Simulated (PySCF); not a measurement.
## Electronic structure of C₃H₉Pb (charge +1) in real space

Input file:

```
mol = gto.M(atom='''
Pb     0.60709     0.00000    -0.01188
C     -0.49761     0.00000     1.94800
H     -1.58368     0.00000     1.74593
H     -0.18131    -0.90726     2.49899
H     -0.18131     0.90726     2.49899
C     -0.51360     0.00000    -1.96161
H     -1.59724     0.00000    -1.75109
H     -0.20101     0.90739    -2.51451
H     -0.20101    -0.90739    -2.51451
C      2.85760     0.00000     0.00148
H      3.22383     0.00000    -1.04039
H      3.17755     0.90733     0.55026
H      3.17755    -0.90733     0.55026''',
    basis={'Pb': 'def2-SVP', 'C': 'def2-SVP', 'H': 'def2-SVP'},
    ecp={'Pb': 'def2-SVP'},
    charge=1, spin=0)
mf = dft.RKS(mol, xc='PBE')
mf.grids.atom_grid = (75, 302)  # f atoms: at least (60, 302), unpruned
mf = mf.density_fit()  # Pb def2-universal-JKFIT, C def2-universal-JKFIT, H def2-universal-JKFIT
mf.conv_tol = 1e-09; mf.max_cycle = 55
mf.kernel(dm0)
```

Launched as:

```sh
OMP_NUM_THREADS=2 python run.py
```

Core potentials replace the inner electrons of Pb.

These are results of RKS PBE, Pb def2-SVP with ECP60, C def2-SVP, H def2-SVP; non-relativistic Hamiltonian with scalar-relativistic core potentials where named; density fitting (PySCF), not measurements.

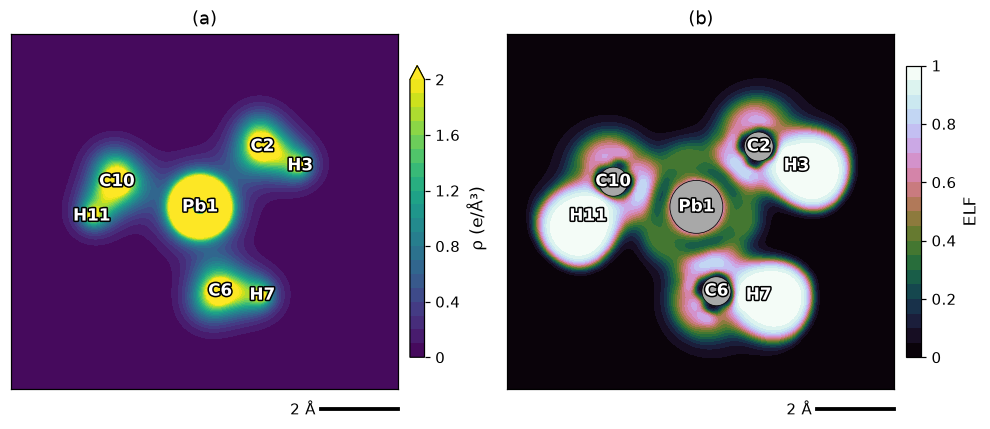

Figure 1. (a) electron density; (b) electron localisation function on the plane of atoms Pb1, C2 and H3. Grey discs cover the atomic cores in the ELF map.

Describe what can be read from this map.

Atoms in the plane: Pb, C and H.
C–Pb (2.25 Å): the density is about 0.65 e/Å³ at the midpoint; the ELF peaks at about 0.80 in the valence shell of C, 0.7 Å from its nucleus, and drops to about 0.25 between the two atoms.
C–H (1.10 Å): the density is about 1.9 e/Å³ at the midpoint; the ELF climbs to about 1 towards the hydrogen, as it does in any bond to H: a covalent bond by its length.

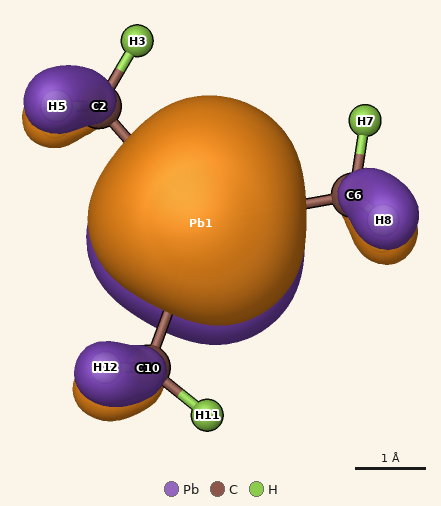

Figure 2. The LUMO at ±0.08 Å⁻³ᐟ² (orange and purple are the two phases), seen across its widest extent.

Describe this orbital and give its energy.

Its weight (Hirshfeld) is mainly on Pb1 (about 80 %). Its energy is −8.09 eV.

Run time: the PySCF run behind this (13 atoms in its input) needed 25 s of wall time on 2 threads of AMD EPYC 7R43 (Zen 3). The host was shared with other jobs.
